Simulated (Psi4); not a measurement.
## Run report: SiSbH$_{5}$, polarizability calculation

- system: SiSbH$_{5}$ (SbH2(SiH3)), SMILES [H][Sb]([H])[SiH3]
- method: HF/def2-TZVPPD, RHF, core potentials def2 (Psi4 1.11)

The geometry comes from this level: GFN2-xTB.

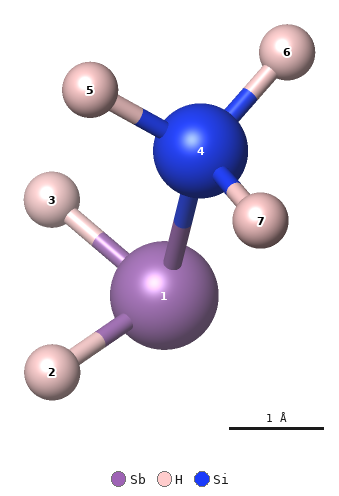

**Figure 1.** The structure (ball-and-stick view, seen at an oblique angle; atoms are numbered from 1 in the order of the input). Sticks mark near contacts.

### Input file (run.py)
```python
import psi4

psi4.set_memory(1600000000)
psi4.set_num_threads(1)
psi4.core.set_output_file('h5sbsi.out', False)

molecule = psi4.geometry("""
0 1
Sb     1.12977276     2.07563738     2.18393758
H      3.72527380     1.97997944     0.31830547
H     -0.11410166     4.24543981     0.19212846
Si    -0.85360819    -1.48237676    -0.33312092
H     -0.93552782    -1.15630452    -3.07328049
H     -3.45615790    -1.82900922     0.53105084
H      0.50434901    -3.83334724     0.18097907
units bohr
symmetry c1
""")

psi4.set_options({
    'reference': 'rhf',
    'puream': True,
    'scf_type': 'df',
})

e_tot = psi4.properties("hf/def2-TZVPPD", properties=['dipole_polarizabilities'], molecule=molecule)
print(f'hf/def2-TZVPPD energy: {e_tot:.10f} Eh')
for k, v in sorted(psi4.core.scalar_variables().items()):
    print(f'{k:45s} {v:18.10f}')
```

Launch command:
```bash
python run.py
```

### Output
```
=> Loading Basis Set <=

    Name: DEF2-TZVPPD
    Role: ORBITAL
    Keyword: BASIS

    !!!  WARNING: ECP capability is in beta. Please check occupations closely.  !!!

         ---------------------------------------------------------
                                   SCF
                              RHF Reference
                        1 Threads,   1525 MiB Core
         ---------------------------------------------------------

  ==> Geometry <==

    Molecular point group: c1
    Full point group: C1

    Geometry (in Bohr), charge = 0, multiplicity = 1:

       Center              X                  Y                   Z               Mass
    ------------   -----------------  -----------------  -----------------  -----------------
         SB           0.399300607216     0.718553005187     0.541125705921   120.903812000000
         H            2.994801647216     0.622895065187    -1.324506404079     1.007825032230
         H           -0.844573812784     2.888355435187    -1.450683414079     1.007825032230
         SI          -1.584080342784    -2.839461134813    -1.975932794079    27.976926534650
         H           -1.665999972784    -2.513388894813    -4.716092364079     1.007825032230
         H           -4.186630052784    -3.186093594813    -1.111761034079     1.007825032230
         H           -0.226123142784    -5.190431614813    -1.461832804079     1.007825032230

  Running in c1 symmetry.

  Rotational constants: A =      1.49163  B =      0.09800  C =      0.09795 [cm^-1]
  Rotational constants: A =  44717.98896  B =   2937.96693  C =   2936.39209 [MHz]
  Nuclear repulsion =  114.304991696554737

  Charge       = 0
  Multiplicity = 1
  Electrons    = 42
  Nalpha       = 21
  Nbeta        = 21

  ==> Algorithm <==

  SCF Algorithm Type is DF.
  DIIS enabled.
  MOM disabled.
  Fractional occupation disabled.
  Guess Type is SAD.
  Energy threshold   = 1.00e-06
  Density threshold  = 1.00e-06
  Integral threshold = 1.00e-12

  ==> Primary Basis <==

  Basis Set: DEF2-TZVPPD
    Blend: DEF2-TZVPPD
    Number of shells: 69
    Number of basis functions: 189
    Number of Cartesian functions: 211
    Spherical Harmonics?: true
    Max angular momentum: 3

  Core potential: DEF2-TZVPPD
    Number of shells: 4
    Number of ECP primitives: 18
    Number of ECP core electrons: 28
    Max angular momentum: 3

   => Loading Basis Set <=

    Name: (DEF2-TZVPPD AUX)
    Role: JKFIT
    Keyword: DF_BASIS_SCF

  ==> Integral Setup <==

  DFHelper Memory: AOs need 0.124 GiB; user supplied 1.118 GiB.
  SCF_SUBTYPE=INCORE selected. In-core MEM_DF algorithm will be used.
  Using in-core AOs.

  ==> MemDFJK: Density-Fitted J/K Matrices <==

    J tasked:                   Yes
    K tasked:                   Yes
    wK tasked:                   No
    Memory [MiB]:              1144
    Algorithm:                 Core
    Schwarz Cutoff:           1E-12
    Mask sparsity (%):       2.4915
    Fitting Condition:        1E-10

   => Auxiliary Basis Set <=

  Basis Set: (DEF2-TZVPPD AUX)
    Blend: DEF2-UNIVERSAL-JKFIT
    Number of shells: 114
    Number of basis functions: 436
    Number of Cartesian functions: 564
    Spherical Harmonics?: true
    Max angular momentum: 5

  Minimum eigenvalue in the overlap matrix is 1.8577264930E-04.
  Reciprocal condition number of the overlap matrix is 2.3072548978E-05.
    Using symmetric orthogonalization.

  ==> Pre-Iterations <==

  SCF Guess: Superposition of Atomic Densities via on-the-fly atomic UHF (no occupation information).

   -------------------------
    Irrep   Nso     Nmo
   -------------------------
     A        189     189
   -------------------------
    Total     189     189
   -------------------------

  ==> Iterations <==

                           Total Energy        Delta E     RMS |[F,P]|

   @DF-RHF iter SAD:  -529.20561526633389   -5.29206e+02   0.00000e+00
   @DF-RHF iter   1:  -530.90706474669787   -1.70145e+00   3.20753e-03 ADIIS/DIIS
   @DF-RHF iter   2:  -531.06712385233755   -1.60059e-01   1.68253e-03 ADIIS/DIIS
   @DF-RHF iter   3:  -531.09699012431315   -2.98663e-02   1.75335e-04 ADIIS/DIIS
   @DF-RHF iter   4:  -531.09860986029980   -1.61974e-03   5.71543e-05 DIIS
   @DF-RHF iter   5:  -531.09882694486248   -2.17085e-04   1.48497e-05 DIIS
   @DF-RHF iter   6:  -531.09883880052098   -1.18557e-05   4.27306e-06 DIIS
   @DF-RHF iter   7:  -531.09883962708136   -8.26560e-07   1.19375e-06 DIIS
   @DF-RHF iter   8:  -531.09883971368049   -8.65991e-08   2.96164e-07 DIIS
  Energy and wave function converged.

  ==> Post-Iterations <==

    Orbital Energies [Eh]
    ---------------------

    Doubly Occupied:

       1A    -68.773101     2A     -6.514918     3A     -6.125114
       4A     -4.585361     5A     -4.584434     6A     -4.580358
       7A     -4.231212     8A     -4.231036     9A     -4.230886
      10A     -1.617350    11A     -1.615833    12A     -1.611813
      13A     -1.610622    14A     -1.607636    15A     -0.775815
      16A     -0.686690    17A     -0.497306    18A     -0.493977
      19A     -0.454991    20A     -0.409905    21A     -0.347707

    Virtual:

      22A      0.058723    23A      0.064496    24A      0.080443
      25A      0.107968    26A      0.115339    27A      0.120719
      28A      0.134591    29A      0.136049    30A      0.141297
      31A      0.143532    32A      0.151882    33A      0.161707
      34A      0.171482    35A      0.175407    36A      0.190681
      37A      0.218802    38A      0.227658    39A      0.241380
      40A      0.248997    41A      0.263506    42A      0.291840
      43A      0.301482    44A      0.303814    45A      0.313702
      46A      0.316197    47A      0.329592    48A      0.336577
      49A      0.345830    50A      0.367259    51A      0.370956
      52A      0.375613    53A      0.421521    54A      0.428000
      55A      0.442772    56A      0.445216    57A      0.460461
      58A      0.482171    59A      0.496300    60A      0.503154
      61A      0.504437    62A      0.514982    63A      0.517162
      64A      0.537809    65A      0.560654    66A      0.588429
      67A      0.602132    68A      0.616204    69A      0.626869
      70A      0.640595    71A      0.663363    72A      0.704724
      73A      0.705838    74A      0.790330    75A      0.818658
      76A      0.825513    77A      0.835517    78A      0.954063
      79A      0.962975    80A      0.983755    81A      1.019464
      82A      1.021186    83A      1.032257    84A      1.058208
      85A      1.082928    86A      1.156556    87A      1.162698
      88A      1.183564    89A      1.216172    90A      1.220441
      91A      1.235511    92A      1.283619    93A      1.287366
      94A      1.300628    95A      1.322553    96A      1.337096
      97A      1.343609    98A      1.360704    99A      1.387997
     100A      1.398652   101A      1.423715   102A      1.453869
     103A      1.458013   104A      1.505255   105A      1.563214
     106A      1.592282   107A      1.602541   108A      1.607398
     109A      1.622928   110A      1.637722   111A      1.649132
     112A      1.681031   113A      1.723432   114A      1.755176
     115A      1.777547   116A      1.783972   117A      1.812252
     118A      1.891420   119A      2.004798   120A      2.016631
     121A      2.072544   122A      2.250010   123A      2.686842
     124A      2.742335   125A      2.771150   126A      2.801248
     127A      2.822489   128A      2.874303   129A      2.963027
     130A      3.076837   131A      3.093395   132A      3.145650
     133A      3.168535   134A      3.196563   135A      3.464942
     136A      3.468532   137A      3.516375   138A      3.518532
     139A      3.540037   140A      3.590042   141A      3.614686
     142A      3.667696   143A      3.673729   144A      3.684537
     145A      3.728143   146A      3.774616   147A      3.787754
     148A      3.882737   149A      3.898265   150A      3.918301
     151A      3.928386   152A      3.947889   153A      3.996251
     154A      4.002938   155A      4.064839   156A      4.104649
     157A      4.221227   158A      4.239523   159A      4.244367
     160A      4.267611   161A      4.279204   162A      4.314584
     163A      4.317519   164A      4.345737   165A      4.363584
     166A      4.389469   167A      4.429016   168A      4.464714
     169A      4.493740   170A      4.505779   171A      4.829310
     172A      4.897491   173A      4.966171   174A      4.975056
     175A      4.985549   176A      5.146961   177A      5.151153
     178A      5.164276   179A      5.739877   180A      5.753576
     181A      7.123915   182A      7.391256   183A      7.394167
     184A     12.669919   185A     39.976489   186A     40.067546
     187A     40.101382   188A     41.079723   189A    113.509231

    Final Occupation by Irrep:
              A
    DOCC [    21 ]
    NA   [    21 ]
    NB   [    21 ]

  @DF-RHF Final Energy:  -531.09883971368049

   => Energetics <=

    Nuclear Repulsion Energy =            114.3049916965547368
    One-Electron Energy =               -1051.6356729263852685
    Two-Electron Energy =                 406.2318415161500411
    Total Energy =                       -531.0988397136804906

Computation Completed

Properties will be evaluated at   0.000000,   0.000000,   0.000000 [a0]

Properties computed using the HF density matrix

 Multipole Moments:

 ------------------------------------------------------------------------------------
     Multipole            Electronic (a.u.)      Nuclear  (a.u.)        Total (a.u.)
 ------------------------------------------------------------------------------------

 L = 1.  Multiply by 2.5417464519 to convert [e a0] to [Debye]
 Dipole X            :         16.9078155          -16.9217362           -0.0139207
 Dipole Y            :         30.5912986          -30.6044004           -0.0131017
 Dipole Z            :         25.3230901          -25.2820439            0.0410462
 Magnitude           :                                                    0.0452795

 ------------------------------------------------------------------------------------

         ---------------------------------------------------------
                       CPSCF Linear Response Solver
         ---------------------------------------------------------

   ==> Requested Responses <==

    Dipole polarizabilities

   ==> Coupled-Perturbed RHF Solver <==

    Maxiter             =         100
    Convergence         =   1.000E-06
    Number of equations =           3
   -----------------------------------------------------
     Iter   Residual RMS      Max RMS  Remain  Time [s]
   -----------------------------------------------------
    Guess      2.210e+00    2.253e+00       3         0
        1      1.002e+00    1.077e+00       3         0
        2      2.792e-01    2.951e-01       3         0
        3      6.546e-02    7.341e-02       3         1
        4      1.888e-02    2.209e-02       3         1
        5      5.951e-03    8.006e-03       3         1
        6      1.726e-03    1.996e-03       3         1
        7      4.864e-04    5.644e-04       3         2
        8      1.389e-04    1.868e-04       3         2
        9      4.544e-05    5.237e-05       3         2
       10      1.312e-05    1.711e-05       3         2
       11      2.945e-06    3.576e-06       3         3
       12      7.115e-07    9.079e-07       0         3
   -----------------------------------------------------

    Solver has converged.

   ==> Response Properties <==

    => Dipole polarizabilities <=

              X          Y          Z
    ----- ---------- ---------- ----------
      X     69.61166    8.59410    5.33550
      Y      8.59410   80.15242    9.62873
      Z      5.33550    9.62873   71.68608

	total time  =          5 seconds =       0.08 minutes
```

### Standard output
```
hf/def2-TZVPPD energy: -531.0988397137 Eh
CURRENT ENERGY                                   -531.0988397137
CURRENT REFERENCE ENERGY                         -531.0988397137
DD SOLVATION ENERGY                                 0.0000000000
DIPOLE POLARIZABILITY XX                           69.6116602924
DIPOLE POLARIZABILITY XY                            8.5941038546
DIPOLE POLARIZABILITY XZ                            5.3354997405
DIPOLE POLARIZABILITY YX                            8.5941044720
DIPOLE POLARIZABILITY YY                           80.1524161256
DIPOLE POLARIZABILITY YZ                            9.6287250779
DIPOLE POLARIZABILITY ZX                            5.3354998338
DIPOLE POLARIZABILITY ZY                            9.6287278554
DIPOLE POLARIZABILITY ZZ                           71.6860758779
HF KINETIC ENERGY                                 384.2812579519
HF POTENTIAL ENERGY                              -915.3800976656
HF TOTAL ENERGY                                  -531.0988397137
HF VIRIAL RATIO                                     2.3820576172
NUCLEAR REPULSION ENERGY                          114.3049916966
ONE-ELECTRON ENERGY                             -1051.6356729264
PCM POLARIZATION ENERGY                             0.0000000000
PE ENERGY                                           0.0000000000
SCF ITERATION ENERGY                             -531.0988397137
SCF ITERATIONS                                      8.0000000000
SCF TOTAL ENERGY                                 -531.0988397137
TWO-ELECTRON ENERGY                               406.2318415162
```

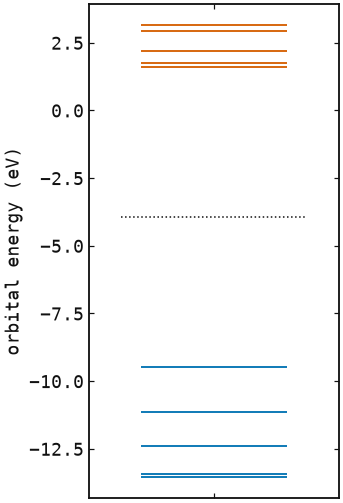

**Figure 2.** Orbital energies near the frontier; the dotted line parts filled from empty levels, and levels within 0.02 eV of each other stand side by side. Highest filled −9.46 eV, lowest empty 1.60 eV, 11.06 eV apart.

### Results in brief

```csv
quantity,value
outcome,converged
total energy,−531.098840 hartree
basis functions,189
HOMO,−9.46 eV
LUMO,1.60 eV
dipole moment,0.12 D
hardware,"1 thread of AMD EPYC (Zen 5), 16 GiB of memory available, shared host"
wall time,5.7 s
peak memory,0.33 GiB
```
